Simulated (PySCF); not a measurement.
# One shape, several levels: doublet CH4N2O−

Aim: a comparison of 4 runs (UHF/STO-3G, UHF/3-21G, UB3LYP/6-31G*, USCS-MP2/def2-SVPD) of doublet CH4N2O−. Input form: a Python script.

Program for the calculation: PySCF 2.14.0.

8 further runs of the same task are left out: 2 that didn't finish, 6 set aside as unsound or not needed.

## Step 1: Starting point

CH4N2O− has 8 atoms, charge -1, and is taken as a doublet. SMILES of the parent species: `NC(N)=O`. The coordinates come from a PBE0-D4/def2-TZVP relaxation. That shape belongs to the parent species and isn't relaxed for this state.

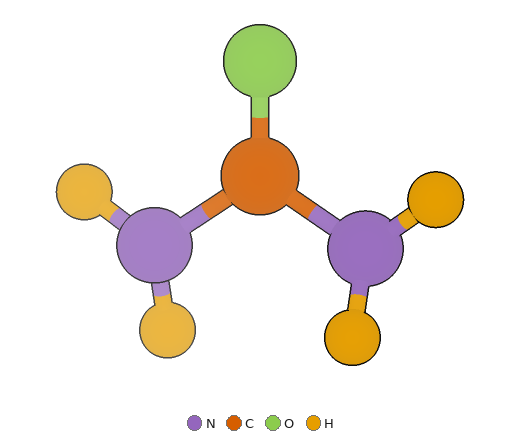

Viewed from a chosen angle; nitrogen purple, carbon orange, oxygen green, hydrogen amber.

## Step 2: The energy at UHF/STO-3G (run 1)

The input, job.py:

```python
from pyscf import gto, scf

system = gto.M(
    atom='''
N     -0.091180     1.153200    -0.236100
C     -0.242410    -0.206120    -0.390990
N      0.326430    -0.953280     0.615330
O     -0.825140    -0.701360    -1.330440
H     -0.670530     1.692970    -0.856600
H     -0.003880     1.521090     0.696140
H      0.387130    -1.933960     0.399490
H      1.119580    -0.572540     1.103170
''',
    max_memory=1860,
    basis='sto-3g',
    verbose=4,
    spin=1,
    charge=-1,
)

mf = scf.UHF(system)
mf.conv_tol = 1e-10
mf.kernel()
if not mf.converged:
    mf = mf.newton().run(mf.mo_coeff, mf.mo_occ)

e_tot = mf.e_tot
print('E = %.10f Eh' % e_tot)
```

Started as:

```bash
OMP_NUM_THREADS=1 python job.py
```

What it wrote:

```text
PySCF version 2.14.0

[... 92 lines left out ...]
converged SCF energy = -220.698002197885  <S^2> = 0.75438545  2S+1 = 2.0043807
E = -220.6980021979 Eh
```

It took 0.54 s on 1 thread of Arm Neoverse V2, shared host; peak memory 0.1 GiB.

## Step 3: The energy at UHF/3-21G (run 2)

The input, calc.py:

```python
from pyscf import gto, scf

mol = gto.Mole()
mol.atom = '''
N     -0.091180     1.153200    -0.236100
C     -0.242410    -0.206120    -0.390990
N      0.326430    -0.953280     0.615330
O     -0.825140    -0.701360    -1.330440
H     -0.670530     1.692970    -0.856600
H     -0.003880     1.521090     0.696140
H      0.387130    -1.933960     0.399490
H      1.119580    -0.572540     1.103170
'''
mol.basis = '3-21g'
mol.charge = -1
mol.max_memory = 1860
mol.verbose = 4
mol.spin = 1
mol.build()

hf = scf.UHF(mol)
hf.conv_tol = 1e-10
hf.kernel()
if not hf.converged:
    hf = hf.newton().run(hf.mo_coeff, hf.mo_occ)

e_final = hf.e_tot
print('Final energy', e_final)
```

Started as:

```bash
OMP_NUM_THREADS=1 python calc.py
```

What it wrote:

```text
PySCF version 2.14.0

[... 100 lines left out ...]
converged SCF energy = -222.530947440209  <S^2> = 0.76327159  2S+1 = 2.0132278
Final energy -222.53094744020862
```

Run time: 0.62 s. Hardware: 1 thread of Arm Neoverse V2, shared host; peak memory 0.1 GiB.

Run 3 isn't shown in full; the table further down has it.

## Step 4: A single-point energy at USCS-MP2/def2-SVPD (run 4)

The input, geometry.xyz:

```xyz
8

N     -0.091180     1.153200    -0.236100
C     -0.242410    -0.206120    -0.390990
N      0.326430    -0.953280     0.615330
O     -0.825140    -0.701360    -1.330440
H     -0.670530     1.692970    -0.856600
H     -0.003880     1.521090     0.696140
H      0.387130    -1.933960     0.399490
H      1.119580    -0.572540     1.103170
```

The input, calc.py:

```python
from pyscf import gto, mp

system = gto.M(
    atom='geometry.xyz',
    charge=-1,
    max_memory=1860,
    spin=1,
    verbose=4,
    basis='def2-svpd',
)

mf = system.UHF()
mf.conv_tol = 1e-10
mf.kernel()
if not mf.converged:
    mf = mf.newton().run(mf.mo_coeff, mf.mo_occ)

pt = mp.MP2(mf, frozen=4).run()
energy = mf.e_tot + 1.2 * pt.e_corr_os + pt.e_corr_ss / 3
print('E(%s) = %.9f' % ('SCS-MP2', energy))
```

Started as:

```bash
OMP_NUM_THREADS=1 python calc.py
```

What it wrote:

```text
PySCF version 2.14.0

[... 104 lines left out ...]
converged SCF energy = -223.750721219877  <S^2> = 0.7510595  2S+1 = 2.0010592
[... 1 line left out ...]
******** <class 'pyscf.mp.ump2.UMP2'> ********
nocc = (np.int64(13), np.int64(12)), nmo = (111, 111)
frozen orbitals 4
E(UMP2) = -224.448324795011  E_corr = -0.697603575133966
E(SCS-UMP2) = -224.424347265381  E_corr = -0.673626045503015
E_corr(same-spin) = -0.188651820758936
E_corr(oppo-spin) = -0.508951754375031
E(SCS-MP2) = -224.424347265
```

Run time: 6.6 s. Hardware: 1 thread of Arm Neoverse V2, shared host; peak memory 0.38 GiB.

## Step 5: All runs side by side

| run | level | integration grid | frozen core orbitals | energy (Eh) | HOMO energy (eV) | LUMO energy (eV) | ⟨S²⟩ | wall time |
| --- | --- | --- | --- | --- | --- | --- | --- | --- |
| 1 | UHF/STO-3G | – | – | -220.698002 | 7.77 | 22.15 | 0.754 | 0.54 s |
| 2 | UHF/3-21G | – | – | -222.530947 | 4.28 | 12.56 | 0.763 | 0.62 s |
| 3 | UB3LYP/6-31G* (spherical functions) | 5 | – | -225.099227 | 6.69 | 7.21 | 0.755 | 28 s |
| 4 | USCS-MP2/def2-SVPD | – | 4 | -224.424347 | 2.36 | 6.89 | 0.751 | 6.6 s |

## Step 6: Results

```
                                                         quantity          value
                                              run 4: total energy  -224.42435 Eh
run 4: HOMO energy (Hartree–Fock orbitals) (highest over α and β)        2.36 eV
 run 4: LUMO energy (Hartree–Fock orbitals) (lowest over α and β)        6.89 eV
               run 4: correlation energy (4 core orbitals frozen)     -673.6 mEh
                         run 4: ⟨S²⟩ of the reference determinant          0.751
```

What this shows: In runs 1, 2, 3, 4 the HOMO lies above zero, so the outermost electron may be held by the basis alone. In run 1 the basis is minimal, so the values are rough. All runs together took 36 s, the longest 28 s.
